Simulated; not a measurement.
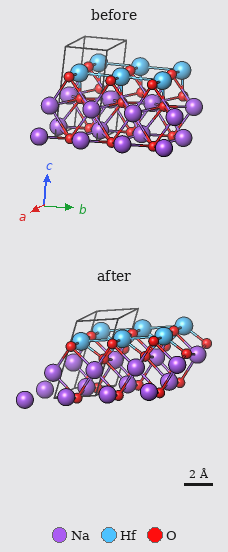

The structure of solid Na$_{2}$HfO$_{3}$ (built on the Y2Cu3Si-25 type type) before (top) and after (bottom) a relaxation, at one scale.

The picture is a ball-and-stick view of the cell of the calculation, repeated 2 × 3 × 1 with one cell outlined, seen slightly off an axis.

Case: shaken.

Method: DFT, PBEsol, plane waves, PAW.

Input file:
```yaml
crystal:
  lattice:
    - [3.9573046958, -0.0471651516, -0.6474424123]
    - [-0.0418919951, 3.1638005231, -0.0320883003]
    - [-1.125730959, -0.0512305439, 6.509607156]
  atoms:
    - { symbol: Na, position: [-0.1393420774, -0.0081493127, 0.1025640944] }
    - { symbol: Na, position: [0.4932086412, 0.0018990221, 0.4036347728] }
    - { symbol: Hf, position: [1.1722072567, 0.477462133, 0.7487139946] }
    - { symbol: O, position: [0.3377619046, 0.5080896495, 0.0433977488] }
    - { symbol: O, position: [0.6850261482, 0.4639189995, 0.7615161085] }
    - { symbol: O, position: [0.0160146883, 0.5097573521, 0.4479068341] }
kpoints:
  mp_grid: { grid: [4, 6, 4] }
hamiltonian:
  xc: pbesol
scf:
  occupations: { method: fermi_dirac, width: 0.05 }
relax:
  f_tol: 0.01
  cell: {}
  max_steps: 120
```

Run as
```bash
dft run input.yaml --threads 2 --pin off --max-ram 2211MiB --backend cpu --events-out ev --progress --plain --runs-dir out
```

Describe what moved and what it gained.

O6 moves most relative to the cell: 1.50 Å roughly along +b. Largest moves by element: O 1.50 Å, Na 1.09 Å, Hf 0.48 Å. The drawn cell changes as follows: a 4.010 → 4.313 Å (+7.6 %), b 3.164 → 3.180 Å (+0.5 %), c 6.606 → 5.808 Å (−12.1 %), α 90.9° → 74.1°, β 109.1° → 111.8°, γ 91.3° → 90.0°; the volume changes by −10.7 %. Near-neighbour distances that change, for instance: Na1–O6 5.208 → 2.518 Å, Na1–O6 (another image) 2.681 → 5.153 Å, Hf3–O4 3.616 → 2.105 Å, Hf3–O6 3.553 → 2.105 Å. New bonds form, among them: Hf3–O4 (3.62 → 2.11 Å), Hf3–O6 (3.55 → 2.11 Å), Na1–O6 (another periodic image) (5.21 → 2.52 Å). Bonds break, among them: Na1–O4 (2.62 → 3.87 Å), Na1–O6 (2.68 → 5.15 Å), Na2–O6 (2.55 → 3.87 Å), Na2–O6 (2.61 → 3.87 Å). Among the angles between lasting bonds that change: O4–Hf3–O6 173.7° → 81.9°, O5–Na1–O6 178.1° → 99.7°, O5–Na1–O6 106.6° → 178.1°. The space group (tolerance 0.01 Å) goes from P1 (No. 1) to Immm (No. 71). Over 18 accepted moves (21 points after the start) the energy falls by 737 meV per atom. Largest force component: 4.3 eV/Å at the start, 0.00013 eV/Å at the end. The pressure goes from 11.09 to 0.00 GPa. The SCF was repeated 3 times at an unchanged geometry on a basis and grid sized afresh for the cell, which shifted the energy by 7.2 meV per atom at most. Cost: 3.3 min on 2 threads of Arm Neoverse V1, with other jobs on the host, peak memory 0.42 GiB.
